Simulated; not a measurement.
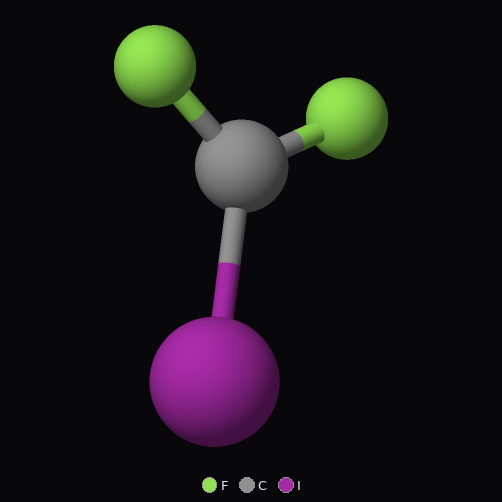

State: charge +1, singlet. The geometry was computed by an optimisation with PBE0-D4/def2-TZVP. No frequency run is at hand to confirm it as a minimum. Level of theory: RKS PBE0-D4/def2-TZVPP, core potentials on I.

Computed properties:

The species is CF₂I⁺.
- HOMO energy (Kohn–Sham orbital): −14.76 eV
- LUMO energy (Kohn–Sham orbital): −9.59 eV
- HOMO–LUMO gap: 5.17 eV

The PBE0-D4/def2-TZVPP run behind this (4 atoms in its input) needed 1.7 s of wall time on 2 threads of Intel Xeon Platinum 8259CL. The host was shared with other jobs. The program was a development build.
